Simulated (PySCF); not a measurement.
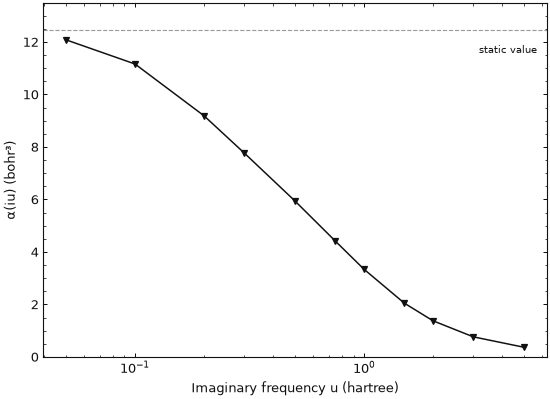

Fig. 1: Dipole polarisability at imaginary frequency of Kr²⁺ ([Ar] 3d¹⁰ 4s² 4p³ 4d). Coupled response at the HF level; PySCF, def2-QZVPPD, non-relativistic, unrestricted single determinants, no spin-orbit coupling. The static dipole polarisability is 12.5 bohr³; α(iu) falls to half of it near u = 0.46 hartree. The Casimir–Polder integral gives C₆ = 55.7 hartree bohr⁶ for two such species.

# Atomic calculation, with input and output: Kr²⁺

- system: Kr²⁺, configuration 1s2 2s2 2p6 3s2 3p6 3d10 4s2 4p3 4d1, multiplicity 5.
- method: unrestricted HF, def2-QZVPPD, non-relativistic, point nucleus (PySCF)

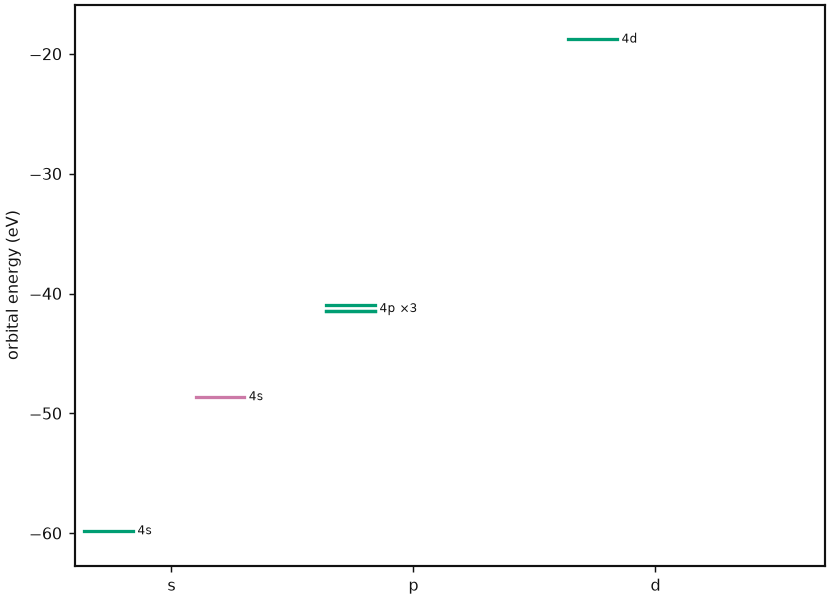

Fig. 2: Orbital energies of the mean field, from the top down to −59.8 eV, by angular momentum, α spin at the left of each column and β at the right; ×n counts the orbitals under one label. Empty levels that the record names by l alone aren't drawn. The highest filled orbital is 4d α at −18.8 eV, the lowest empty one p β at −23.7 eV.

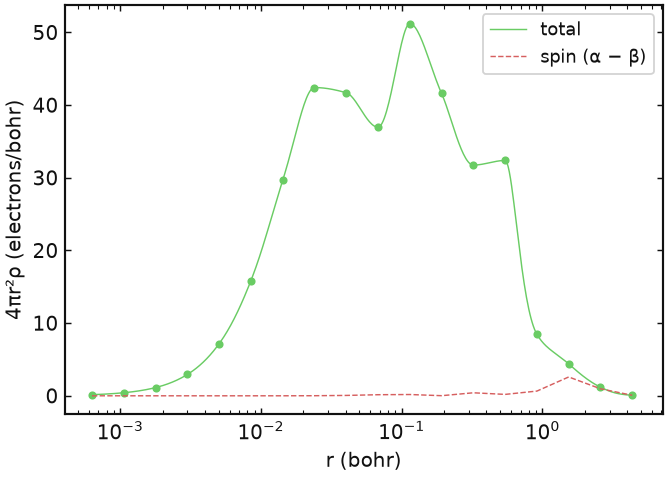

Fig. 3: Spherically averaged radial density 4πr²ρ of the mean field and its spin part; markers are the stored points, which are sparse, and the line is a monotone interpolation between them. The largest stored value is 51.2 electrons/bohr at r = 0.11 bohr. Root-mean-square radii of the shells: 3s 0.575, 3p 0.586, 3d 0.607, 4s 1.63, 4p 1.83, 4d 2.71 bohr.

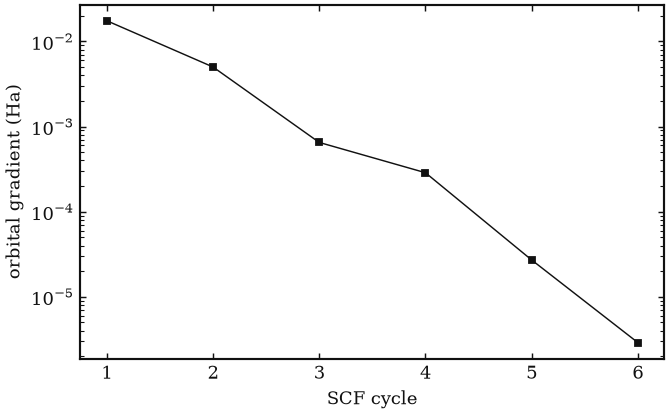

Fig. 4: Convergence: orbital gradient against the SCF cycle. The residual falls at every step. It goes from 0.018 to 2.9×10⁻⁶ in 6 steps.

Input and output of the run follow.

The input:
```python
from pyscf import gto, scf, dft, mp, cc
import basis_set_exchange as bse
mol = gto.M(atom="Kr 0 0 0", charge=2, spin=4, symmetry="D2h",
            basis=gto.basis.parse(bse.get_basis("def2-QZVPPD", elements=["Kr"], fmt="nwchem")))
mf = scf.UHF(mol)
mf.irrep_nelec = {'Ag': (6, 6), 'B1g': (2, 1), 'B2g': (1, 1), 'B3g': (1, 1), 'B1u': (3, 2), 'B2u': (3, 2), 'B3u': (3, 2)}
mf.kernel()
```

The script is an equivalent of what the driver set up; the driver started from orbitals of its own, so the log can be shorter than this script's would be, and it computed the properties (radii, ⟨L²⟩, response) afterwards. It held the occupations shell by shell, which the script's counts by irreducible representation don't always enforce.

The program's output (extracts):
```
damping factor = 0
level_shift factor = 0
DIIS = <class 'pyscf.scf.diis.CDIIS'>
diis_start_cycle = 1
diis_space = 10
diis_damp = 0
SCF conv_tol = 1e-09
SCF conv_tol_grad = None
number electrons alpha = 19  beta = 15
cycle= 1 E= -2750.13868798828  delta_E= -0.00276  |g|= 0.0175  |ddm|= 0.0374
cycle= 2 E= -2750.1388652273  delta_E= -0.000177  |g|= 0.00501  |ddm|= 0.00953
cycle= 3 E= -2750.13888377638  delta_E= -1.85e-05  |g|= 0.000651  |ddm|= 0.00481
cycle= 4 E= -2750.1388842043  delta_E= -4.28e-07  |g|= 0.000287  |ddm|= 0.00101
cycle= 5 E= -2750.13888425295  delta_E= -4.86e-08  |g|= 2.71e-05  |ddm|= 0.000418
cycle= 6 E= -2750.13888425376  delta_E= -8.05e-10  |g|= 2.9e-06  |ddm|= 6.21e-05
converged SCF energy = -2750.13888425376  <S^2> = 6.0009307  2S+1 = 5.0003723
```

Key numbers:

| quantity | value |
| --- | --- |
| outcome | converged |
| total energy | −2750.1389 hartree |
| kinetic energy | 2750.0758 hartree |
| −E/T (1 by the virial theorem at the basis-set limit) | 1.0000 |
| ⟨S²⟩ | 6.001 |
| ⟨L²⟩ | 6.03 |
| static polarisability | 12.5 bohr³ |
| C₆ of the like pair | 55.7 hartree bohr⁶ |
| SCF iterations | 6 |
| hardware | 1 CPU thread, shared host |
| CPU time | 20 s (integrals apart) |

Remarks:

This is not the ground configuration of the species.
